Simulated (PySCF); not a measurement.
**Run report: CH2F2, geometry relaxation (part 1 of 2)**

System: CH2F2.
Method: MP2/6-311G, RHF (PySCF 2.14.0).

The atoms were displaced at random from an optimised geometry. Figures and captions count atoms from 1; the log counts them from 0 in places.

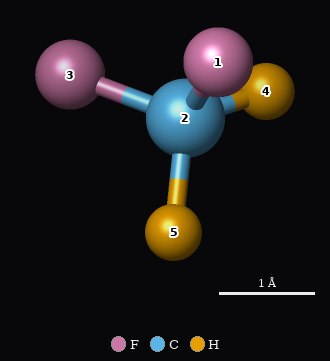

Figure 1. The input geometry (ball-and-stick view, seen at a tilt; atoms are numbered from 1 in the order of the input). Bond lengths as drawn: C–F 1.36 to 1.38 Å and C–H 1.03 to 1.24 Å.

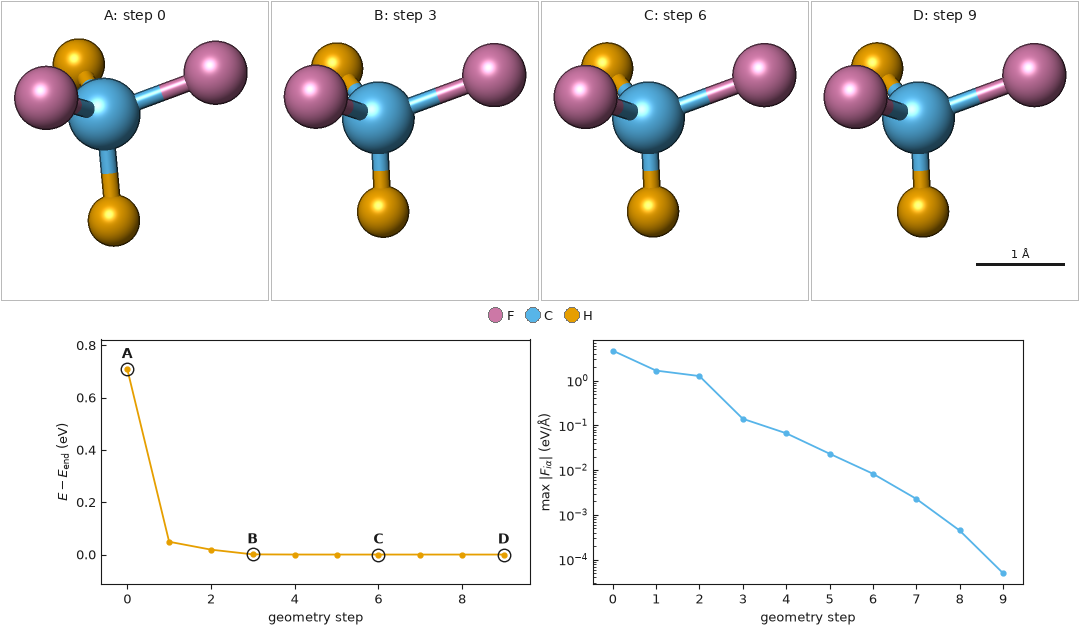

Figure 2. Frames of the relaxation (ball-and-stick view, seen at a tilt) above the curves, on which the letters mark them (steps are counted from 0).

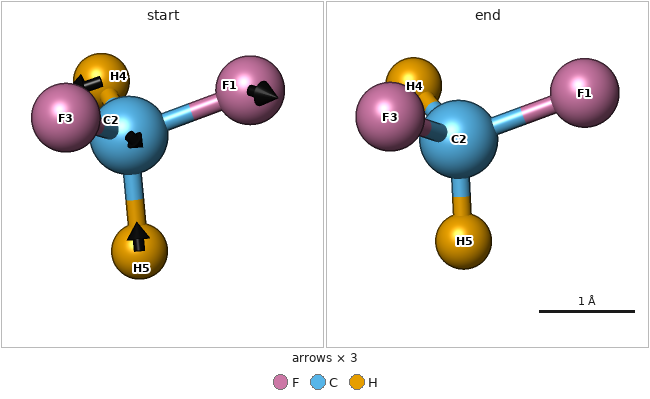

Figure 3. Before (left) and after (right) the relaxation, at one scale (ball-and-stick view, seen at a tilt). The black arrows give the displacements, magnified 3 times. H4 moves most after the best rigid fit: 0.14 Å. By element the largest moves are H 0.14 Å, F 0.13 Å, C 0.07 Å. Among the contacts that change: C2–H5 1.237 → 1.085 Å, F1–C2 1.364 → 1.423 Å, C2–H4 1.032 → 1.085 Å, C2–F3 1.376 → 1.423 Å. Among the angles that change: F1–C2–H4 96.0° → 108.2°, F3–C2–H4 118.1° → 108.2°, F1–C2–F3 111.5° → 108.5°. The energy falls by 0.709 eV in 9 geometry steps. The largest force component goes from 4.7 to under 0.0001 eV/Å. (Atoms are counted from 1 in the order of the input.)

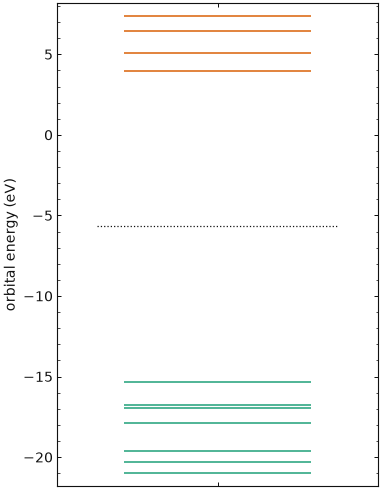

Figure 4. Orbital energies near the frontier (SCF reference); the dotted line parts filled from empty levels, and levels within 0.02 eV of each other stand side by side. Highest filled −15.33 eV, lowest empty 3.96 eV, 19.29 eV apart.

The input that produced these results follows, with the program's output.

## Input file (input.py)
```python
# FCF
from pyscf import gto, mp
from pyscf.geomopt.geometric_solver import kernel as optimise

mol = gto.M(
    atom=[
    ('F', (-1.149489, 0.073344, 0.634458)),
    ('C', (0.029412, -0.043149, -0.041005)),
    ('F', (1.099900, -0.112899, 0.820407)),
    ('H', (-0.229392, -0.894633, -0.563408)),
    ('H', (0.137771, 1.002759, -0.692478)),
],
    cart=True,
    spin=0,
    verbose=3,
    max_memory=1860,
    basis='6-311g',
)

mf = mol.RHF()
mf.conv_tol = 1e-07
mf.kernel()
pt = mp.MP2(mf, frozen=3).run()
converged, mol_eq = optimise(pt, maxsteps=50, convergence_set='GAU_TIGHT')
print('converged:', converged)
print(mol_eq.tostring())

mf.reset(mol_eq)
mol = mol_eq
mf.kernel()
pt = mp.MP2(mf, frozen=3).run()
e_tot = pt.e_tot
print(f'total energy: {e_tot:.8f} hartree')
```

Command:
```bash
OMP_NUM_THREADS=1 python input.py
```

## Log
```
converged SCF energy = -237.87035438933
E(RMP2) = -238.239266323851  E_corr = -0.368911934520839
E(SCS-RMP2) = -238.231770890134  E_corr = -0.361416500803683

#|     Arguments passed to driver run_optimizer():      |#
convergence_set           GAU_TIGHT
customengine              <pyscf.geomopt.geometric_solver.PySCFEngine object>
maxiter                   50
----------------------------------------------------------
Custom engine selected.
Bonds will be generated from interatomic distances less than 1.20 times sum of covalent radii
15 internal coordinates being used (instead of 15 Cartesians)
Internal coordinate system (atoms numbered from 1):
Distance 1-2
Distance 2-3
Distance 2-4
Distance 2-5
Angle 1-2-3
Angle 1-2-4
Angle 1-2-5
Angle 3-2-4
Angle 3-2-5
Angle 4-2-5
Translation-X 1-5
Translation-Y 1-5
Translation-Z 1-5
Rotation-A 1-5
Rotation-B 1-5
Rotation-C 1-5
<class 'geometric.internal.Distance'> : 4
<class 'geometric.internal.Angle'> : 6
<class 'geometric.internal.TranslationX'> : 1
<class 'geometric.internal.TranslationY'> : 1
<class 'geometric.internal.TranslationZ'> : 1
<class 'geometric.internal.RotationA'> : 1
<class 'geometric.internal.RotationB'> : 1
<class 'geometric.internal.RotationC'> : 1
> ===== Optimization Info: ====
> Job type: Energy minimization
> Maximum number of optimization cycles: 50
> Initial / maximum trust radius (Angstrom): 0.100 / 0.300
> Convergence Criteria:
> Will converge when all 5 criteria are reached:
>  |Delta-E| < 1.00e-06
>  RMS-Grad  < 1.00e-05
>  Max-Grad  < 1.50e-05
>  RMS-Disp  < 4.00e-05
>  Max-Disp  < 6.00e-05
> === End Optimization Info ===

Geometry optimization cycle 1
Cartesian coordinates (Angstrom)
 Atom        New coordinates             dX        dY        dZ
   F  -1.149489   0.073344   0.634458    0.000000  0.000000  0.000000
   C   0.029412  -0.043149  -0.041005   -0.000000  0.000000  0.000000
   F   1.099900  -0.112899   0.820407    0.000000  0.000000  0.000000
   H  -0.229392  -0.894633  -0.563408    0.000000  0.000000  0.000000
   H   0.137771   1.002759  -0.692478   -0.000000  0.000000  0.000000

WARN: Mole.unit (angstrom) is changed to Bohr

converged SCF energy = -237.870354389622
E(RMP2_Scanner) = -238.239266309485  E_corr = -0.368911919863104
E(SCS-RMP2_Scanner) = -238.231770886747  E_corr = -0.36141649712464
--------------- RMP2_Scanner gradients ---------------
         x                y                z
0 F     0.0466746272    -0.0183289027    -0.0465767219
1 C    -0.0011440773    -0.0910426104     0.0545049681
2 F    -0.0188323655     0.0100338624    -0.0128467312
3 H    -0.0260850921     0.0402890278     0.0336605192
4 H    -0.0006130922     0.0590486229    -0.0287420343
----------------------------------------------
cycle 1: E = -238.239266309  dE = -238.239  norm(grad) = 0.155933
Step    0 : Gradient = 6.974e-02/1.061e-01 (rms/max) Energy = -238.2392663095
Hessian Eigenvalues: 5.00000e-02 5.00000e-02 5.00000e-02 ... 4.24858e-01 4.98771e-01 5.22102e-01

Geometry optimization cycle 2
Cartesian coordinates (Angstrom)
 Atom        New coordinates             dX        dY        dZ
   F  -1.203013   0.151695   0.720333   -0.053524  0.078351  0.085875
   C  -0.020927  -0.016847  -0.049653   -0.050339  0.026302 -0.008648
   F   1.089246  -0.113432   0.792868   -0.010654 -0.000533 -0.027539
   H  -0.116977  -0.908819  -0.646948    0.112415 -0.014186 -0.083540
   H   0.139873   0.912824  -0.658626    0.002102 -0.089935  0.033852
converged SCF energy = -237.892652011126
E(RMP2_Scanner) = -238.263512308034  E_corr = -0.370860296908891
E(SCS-RMP2_Scanner) = -238.25591694398  E_corr = -0.363264932854186
--------------- RMP2_Scanner gradients ---------------
         x                y                z
0 F    -0.0001506629     0.0016144786    -0.0018092978
1 C     0.0021463350    -0.0326051902     0.0265308999
2 F    -0.0101690054     0.0065253025    -0.0127638329
3 H     0.0005495312     0.0066763705    -0.0011584783
4 H     0.0076238021     0.0177890387    -0.0107992908
----------------------------------------------
cycle 2: E = -238.263512308  dE = -0.024246  norm(grad) = 0.0512232
Step    1 : Displace = 9.961e-02/1.408e-01 (rms/max) Trust = 1.000e-01 (=) Grad = 2.291e-02/4.209e-02 (rms/max) E (change) = -238.2635123080 (-2.425e-02) Quality = 0.867
Hessian Eigenvalues: 5.00000e-02 5.00000e-02 5.00000e-02 ... 4.21612e-01 4.83010e-01 5.48019e-01

Geometry optimization cycle 3
Cartesian coordinates (Angstrom)
 Atom        New coordinates             dX        dY        dZ
   F  -1.192800   0.159508   0.715795    0.010213  0.007813 -0.004539
   C  -0.011145   0.017571  -0.071017    0.009782  0.034418 -0.021365
   F   1.089858  -0.137340   0.809589    0.000612 -0.023909  0.016721
   H  -0.107574  -0.904768  -0.641248    0.009403  0.004051  0.005700
   H   0.109863   0.890451  -0.655144   -0.030010 -0.022373  0.003483
converged SCF energy = -237.893656330773
E(RMP2_Scanner) = -238.264620625737  E_corr = -0.370964294963591
E(SCS-RMP2_Scanner) = -238.256974892309  E_corr = -0.363318561536298
--------------- RMP2_Scanner gradients ---------------
         x                y                z
0 F    -0.0006022665    -0.0016662363     0.0008266171
1 C     0.0078869675     0.0245992667    -0.0079714916
2 F    -0.0027503294    -0.0028337534    -0.0002943563
3 H    -0.0002862075    -0.0022005010    -0.0006937389
4 H    -0.0042481641    -0.0178987761     0.0081329697
----------------------------------------------
cycle 3: E = -238.264620626  dE = -0.00110832  norm(grad) = 0.0340638
Step    2 : Displace = 2.938e-02/4.170e-02 (rms/max) Trust = 1.414e-01 (+) Grad = 1.523e-02/2.703e-02 (rms/max) E (change) = -238.2646206257 (-1.108e-03) Quality = 0.435
Hessian Eigenvalues: 5.00000e-02 5.00000e-02 5.00000e-02 ... 4.17976e-01 4.66371e-01 5.44133e-01

Geometry optimization cycle 4
Cartesian coordinates (Angstrom)
 Atom        New coordinates             dX        dY        dZ
   F  -1.194420   0.159150   0.716950   -0.001620 -0.000358  0.001155
   C  -0.015606   0.003815  -0.068197   -0.004462 -0.013757  0.002820
   F   1.091649  -0.132434   0.808613    0.001792  0.004907 -0.000976
   H  -0.110599  -0.913666  -0.641144   -0.003025 -0.008898  0.000104
   H   0.117178   0.908557  -0.658248    0.007315  0.018106 -0.003104
converged SCF energy = -237.893782864001
E(RMP2_Scanner) = -238.265284211295  E_corr = -0.371501347294691
E(SCS-RMP2_Scanner) = -238.257668374079  E_corr = -0.363885510078591
--------------- RMP2_Scanner gradients ---------------
         x                y                z
0 F    -0.0001651829     0.0000154454     0.0003628429
1 C     0.0025646453    -0.0010543545     0.0027301655
2 F    -0.0019632021    -0.0002132956    -0.0008916128
3 H    -0.0001109471    -0.0006050479    -0.0004883881
4 H    -0.0003253133     0.0018572527    -0.0017130075
----------------------------------------------
cycle 4: E = -238.265284211  dE = -0.000663586  norm(grad) = 0.00520607
Step    3 : Displace = 1.207e-02/1.995e-02 (rms/max) Trust = 1.414e-01 (=) Grad = 2.328e-03/3.891e-03 (rms/max) E (change) = -238.2652842113 (-6.636e-04) Quality = 0.909
Hessian Eigenvalues: 5.00000e-02 5.00000e-02 5.00000e-02 ... 4.17965e-01 4.59724e-01 5.44719e-01

Geometry optimization cycle 5
Cartesian coordinates (Angstrom)
 Atom        New coordinates             dX        dY        dZ
   F  -1.196088   0.159589   0.715348   -0.001668  0.000439 -0.001602
   C  -0.017285   0.002946  -0.068878   -0.001679 -0.000869 -0.000681
   F   1.094258  -0.129385   0.806838    0.002608  0.003049 -0.001775
   H  -0.111698  -0.913686  -0.641376   -0.001100 -0.000020 -0.000232
   H   0.119016   0.905958  -0.653957    0.001839 -0.002599  0.004291
converged SCF energy = -237.893781799118
E(RMP2_Scanner) = -238.265306178147  E_corr = -0.371524379029037
E(SCS-RMP2_Scanner) = -238.2576813827  E_corr = -0.363899583581772
--------------- RMP2_Scanner gradients ---------------
         x                y                z
0 F    -0.0003548005     0.0002355113     0.0001689733
1 C     0.0012970855    -0.0005829535     0.0006995013
2 F    -0.0007682921     0.0003356895    -0.0006233331
3 H    -0.0001170451    -0.0000238633    -0.0003207611
4 H    -0.0000569477     0.0000356160     0.0000756197
----------------------------------------------
cycle 5: E = -238.265306178  dE = -2.19669e-05  norm(grad) = 0.00198503
Step    4 : Displace = 3.421e-03/5.436e-03 (rms/max) Trust = 2.000e-01 (+) Grad = 8.877e-04/1.585e-03 (rms/max) E (change) = -238.2653061781 (-2.197e-05) Quality = 1.044
Hessian Eigenvalues: 5.00000e-02 5.00000e-02 5.00000e-02 ... 4.19594e-01 4.28005e-01 5.41124e-01
```

Timing: the PySCF run behind this (5 atoms in its input) took 13 s of wall time on one thread of AMD EPYC 7B13 (Zen 3). The host was shared with other jobs, which can slow a run.
